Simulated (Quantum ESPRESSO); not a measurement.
# P: electron bands

A single layer of P with a rectangular cell, 2.1 Å from its lowest to its highest nuclei; a = 4.626 Å and b = 3.304 Å in the plane. These bands were computed with PBE in Quantum ESPRESSO (a plane-wave cutoff of 490 eV). Dots are the computed points. Zero is the top of the valence band.

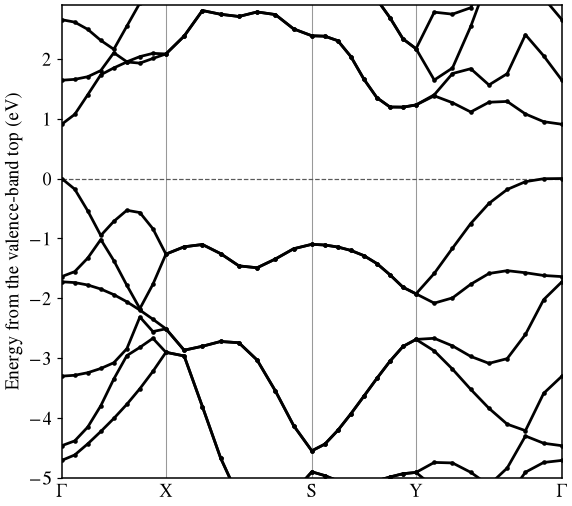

**Where on the path is the highest filled state?** At Γ.

**Where is the bottom of the conduction band?** At Γ.

**Is the gap on this path direct, and how large is it?** Direct, 0.91 eV.

Gaps from PBE tend to fall short of measured ones, often by a third or more.

Measured cost of this study's runs, whether or not they are used above (Quantum ESPRESSO's pw.x, PBE, P, 4 atoms, cutoff 36 Ry), all on 4 MPI ranks of Arm Neoverse V1, shared host:

| run | k-mesh | wall time |
| --- | --- | --- |
| SCF | 8×10×1 | 14 s |
| bands at fixed density | – | 6 s |

Each time is that of one step. Some steps read the files of earlier runs, which need not all be listed here.

[This study's Quantum ESPRESSO runs used version 7.5.]
